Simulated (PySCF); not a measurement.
Coordinates of C₄H₈FNSi₂, SMILES N#C[C@@H]1C[SiH2][SiH2][C@@H]1F (Å):

```xyz
16

N      2.5039    -2.5878     0.2137
C      1.6949    -1.7653     0.3049
C      0.6675    -0.7296     0.4191
C     -0.6403    -1.1433    -0.2865
Si    -1.9038     0.2831    -0.1445
Si    -0.2452     1.9161     0.1225
C      1.1725     0.6211    -0.1118
F      1.4071     0.4905    -1.4702
H      0.4780    -0.5961     1.5015
H     -0.4225    -1.3075    -1.3536
H     -1.0244    -2.0904     0.1200
H     -2.7699     0.1276     1.0638
H     -2.7607     0.3960    -1.3602
H     -0.1242     3.0016    -0.8900
H     -0.1754     2.4844     1.5043
H      2.1223     0.8963     0.3764
```

GIAO shifts, PBE0/pcSseg-1 (IEF-PCM chloroform), PySCF, at a PBE0-D3(BJ)/def2-SVP geometry (no frequency check), against TMS for ²⁹Si, NH₃ for ¹⁵N and TMS for ¹³C computed at the same level (¹⁵N: a single molecule, while the usual scales start at liquid NH₃ or nitromethane; multiply bonded nitrogen can come out tens of ppm too deshielded). fully decoupled, line heights follow the number of nuclei, widths are arbitrary (no quadrupolar broadening); values of one conformer, averaged over methyl-type rotors and exact or near symmetry; other conformers aren't averaged in.

### How many ²⁹Si lines appear, and where?

2 signals.


```csv
δ (ppm),nuclei,atoms
−59.5,1,Si6
−67.6,1,Si5
```

### How many ¹⁵N lines appear, and where?

1 signal.


| δ (ppm) | nuclei | atoms |
| --- | --- | --- |
| 291.7 | 1 | N1 |

### How many ¹³C lines appear, and where?

4 signals.


```csv
δ (ppm),nuclei,atoms
130.8,1,C2
91.3,1,C7
35.3,1,C3
12.3,1,C4
```

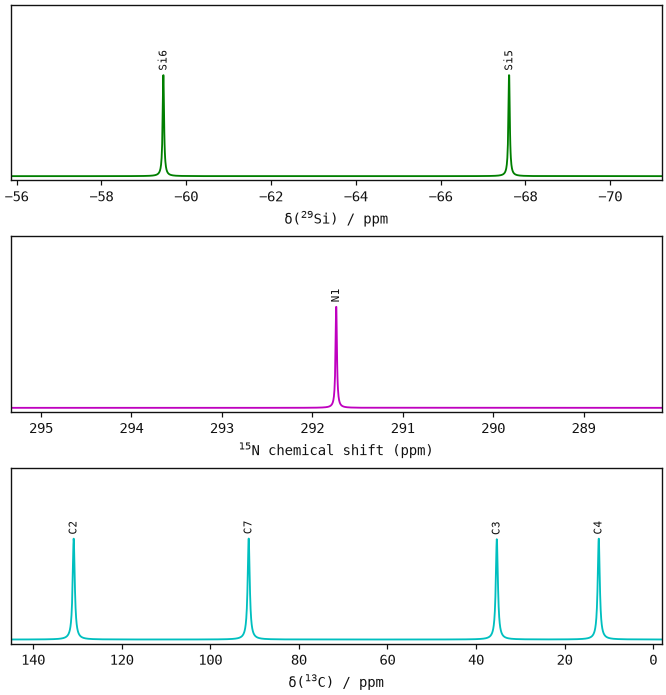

Cost: the PBE0/pcSseg-1 NMR shielding run behind this (16 atoms in its input) took 30 s of wall time on one thread of Intel Xeon Platinum 8488C, with a peak memory of 1 GiB. The host was shared with other jobs.
